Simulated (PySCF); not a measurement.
# NMR shielding calculation of C2H5FSi

- system: C2H5FSi, SMILES F[C@@H]1C[SiH2]1
- method: GIAO PBE0/cc-pVDZ NMR shielding, non-relativistic, gas phase (PySCF 2.14.0)

The geometry comes from this level: GFN2-xTB. Figures and captions count atoms from 1; the log counts them from 0 in places.

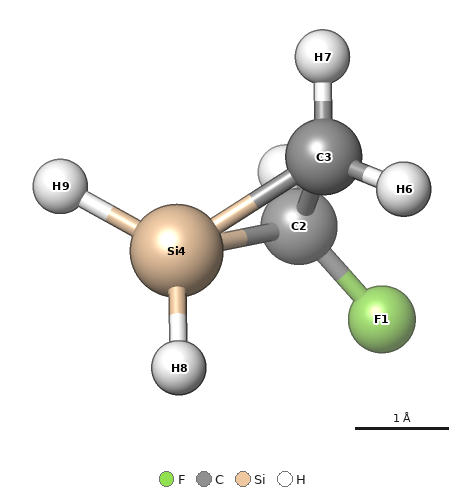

**Figure 1.** The structure as given in the input (ball-and-stick view, seen at a tilt; atoms are numbered from 1 in the order of the input). Bond lengths as drawn: C–C 1.53 Å, C–F 1.38 Å, C–H 1.08 to 1.09 Å, C–Si 1.89 to 1.90 Å and H–Si 1.45 Å.

Input file:
```
{"job": {"kind": "nmr", "xc": "PBE0", "basis": "cc-pVDZ", "pop": true}, "charge": 0, "multiplicity": 1}
F     -1.014933    -1.374215    -1.067765
C     -0.633401    -0.665712     0.047704
C     -0.437055     0.833113    -0.175461
Si     1.162924    -0.082214     0.227257
H     -1.262733    -0.973983     0.876623
H     -0.619070     1.160696    -1.189678
H     -0.919938     1.480406     0.542898
H      2.062133    -0.378858    -0.867716
H      1.675633     0.006762     1.580959
```

The first line tells a small driver script what to run in PySCF; the rest is the geometry in Å.

Run on 1 CPU thread, shared host.

Command:
```bash
OMP_NUM_THREADS=1 python <driver script> task.json out
```

Output:
```
coarse grid: 7984 points
cycle   1  E = -468.1234379502  dE =  3.860e-01  |g| = 4.857e-01  |ddm| = 5.263e+00
cycle   2  E = -468.0873034616  dE =  3.613e-02  |g| = 6.599e-01  |ddm| = 1.641e+00
cycle   3  E = -468.1712105183  dE = -8.391e-02  |g| = 3.357e-02  |ddm| = 9.267e-01
cycle   4  E = -468.1713542019  dE = -1.437e-04  |g| = 1.787e-02  |ddm| = 6.696e-02
cycle   5  E = -468.1714222756  dE = -6.807e-05  |g| = 6.071e-03  |ddm| = 3.549e-02
cycle   6  E = -468.1714316692  dE = -9.394e-06  |g| = 1.084e-03  |ddm| = 1.073e-02
final grid: 72808 points
cycle   7  E = -468.1803476656  dE = -1.041e-05  |g| = 7.975e-03  |ddm| = 3.924e-02
cycle   8  E = -468.1803274823  dE =  2.018e-05  |g| = 1.220e-02  |ddm| = 3.024e-02
cycle   9  E = -468.1803632842  dE = -3.580e-05  |g| = 3.790e-04  |ddm| = 1.799e-02
cycle  10  E = -468.1803633119  dE = -2.771e-08  |g| = 1.740e-04  |ddm| = 8.780e-04
cycle  11  E = -468.1803633172  dE = -5.385e-09  |g| = 3.576e-05  |ddm| = 2.700e-04
cycle  12  E = -468.1803633177  dE = -4.063e-10  |g| = 8.799e-06  |ddm| = 9.921e-05
```

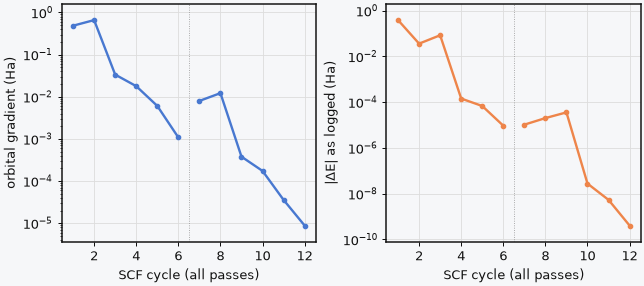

**Figure 2.** Convergence of the self-consistent field: orbital gradient and size of the energy change against the SCF cycle. The dotted line marks the change from a coarse to the final integration grid. The first 6 cycles use a coarse grid, the final grid takes over at cycle 7, and the field converges after 12 cycles in all.

```
converged SCF energy = -468.1803633177

GIAO shielding tensors (ppm)
atom      isotropic    diamagn.    paramagn.     s11        s22        s33       span
  0 F      428.398     469.843     -41.446    386.144    425.971    473.077     86.932
  1 C      125.530     243.311    -117.781     60.191    101.657    214.741    154.550
  2 C      195.163     248.618     -53.455    165.434    197.144    222.911     57.477
  3 Si     547.867     884.031    -336.164    455.720    471.655    716.226    260.506
  4 H       26.511      29.810      -3.299     22.364     26.552     30.619      8.255
  5 H       30.803      30.055       0.748     26.750     27.196     38.464     11.714
  6 H       30.887      30.095       0.792     26.003     26.672     39.984     13.981
  7 H       28.918      30.175      -1.257     23.795     26.953     36.005     12.209
  8 H       29.252      30.124      -0.872     24.034     26.328     37.395     13.360
```

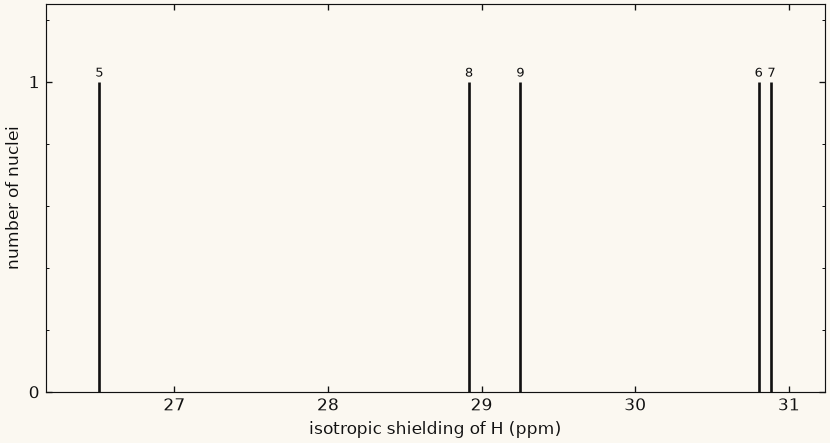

**Figure 3.** Isotropic shieldings of the hydrogen nuclei in this fixed geometry, labelled by atom number; shielding grows to the right, so chemical shift grows to the left. The least shielded is H5 (26.5 ppm), the most shielded H7 (30.9 ppm).

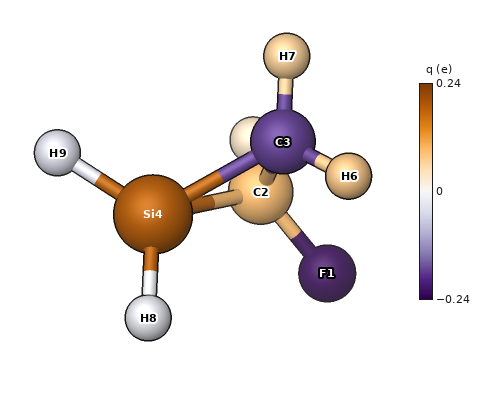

**Figure 4.** Mulliken charges, as the colour of each atom (ball-and-stick view, seen at a tilt; atoms are numbered from 1 in the order of the input). By element: F −0.23, C −0.17 to +0.09, Si +0.19 and H −0.03 to +0.07 e.

Key numbers:

| quantity | value |
| --- | --- |
| outcome | converged |
| total energy | −468.180363 hartree |
| HOMO | −6.84 eV |
| LUMO | 0.35 eV |
| dipole moment | 1.65 D |
| isotropic shielding, F | 428.4 ppm |
| isotropic shielding, C | 125.5 to 195.2 ppm |
| isotropic shielding, Si | 547.9 ppm |
| isotropic shielding, H | 26.5 to 30.9 ppm |
| wall time | 14 s |
| peak memory | 0.45 GiB |

Remarks:

Settings noted for this run: PBE0/cc-pVDZ.

Hardware used: one thread of Intel Xeon at 2.5 GHz. The machine was shared with other jobs.
